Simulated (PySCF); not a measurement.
# C3H5N3 (SMILES Cn1nccn1): what the fields show

Input

```
{"job": {"kind": "nmr", "xc": "PBE0", "basis": "pcSseg-2"}, "charge": 0, "multiplicity": 1}
C     -1.684685    -0.103997    -0.636616
N     -0.333152    -0.024664    -0.148392
N      0.346650    -1.093618     0.204879
C      1.509339    -0.605274     0.623378
C      1.469736     0.783299     0.499682
N      0.283594     1.125010     0.007811
H     -2.379364     0.284386     0.109700
H     -1.901060    -1.150305    -0.834392
H     -1.774999     0.480702    -1.551150
H      2.292468    -1.256176     0.976146
H      2.213747     1.528970     0.727931
```

Command:

```sh
OMP_NUM_THREADS=1 python probes_run.py task.json out
```

Geometry: PBE0-D3(BJ)/def2-TZVP.

Method: PBE0/pcSseg-2, SCF density, gas phase, non-relativistic in PySCF 2.14.0.

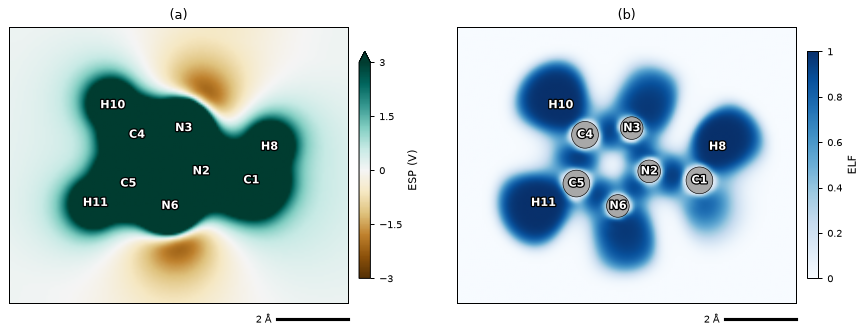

Figure 1. (a) electrostatic potential; (b) ELF on the plane of atoms N2, N6 and C5. Grey discs cover the atomic cores in the ELF map.

Question: Interpret the plot.

Answer:
- Atoms in the plane: C, N and H.
- N–N (1.31 Å): the ELF peaks at about 0.90 between the atoms (localised, covalent bonding).
- C–N (1.33 Å): the ELF peaks at about 0.90 between the atoms: localised, covalent bonding.
- C–C (1.39 Å): the ELF peaks at about 0.95 between the atoms: a covalent bond.
- C–H (1.08 Å): the ELF climbs to about 1 towards the hydrogen, as it does in any bond to H; an ordinary covalent bond to hydrogen.
- C–N (1.44 Å): the ELF peaks at about 0.95 between the atoms: a shared electron pair.
- The ELF also peaks beside N6 and N3, away from the bonds: lone-pair regions.
- In this plane, outside the dense part of the molecule, the potential is most negative (−2.1 V) near N6.

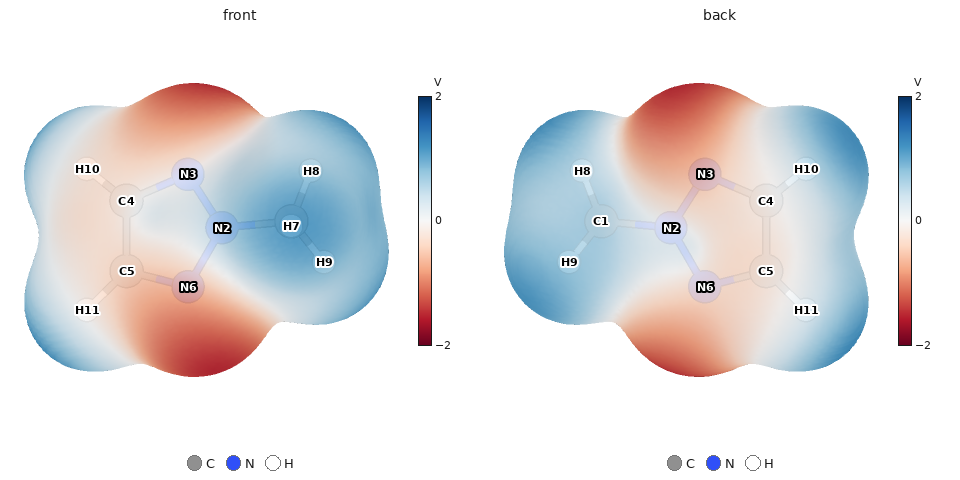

Figure 2. The molecular electrostatic potential painted on the density surface at 0.002 e/bohr³, seen from the front and from behind; red is negative and blue positive.

Question: Where is the surface potential most negative and most positive?

Answer: The most negative region (about −1.5 V, or −35 kcal/mol for a unit charge) lies over N3 and N6, the most positive (about +1.2 V, or +28 kcal/mol for a unit charge) over H10 and H11.

Question: How polar is the molecule by this calculation?

Answer: Its dipole moment is 0.53 D.

Time and hardware: the PBE0/pcSseg-2 NMR shielding run behind this (11 atoms in its input) took 64 s of wall time on one thread of Arm Neoverse N1, with a peak memory of 1.1 GiB. The host was shared with other jobs.
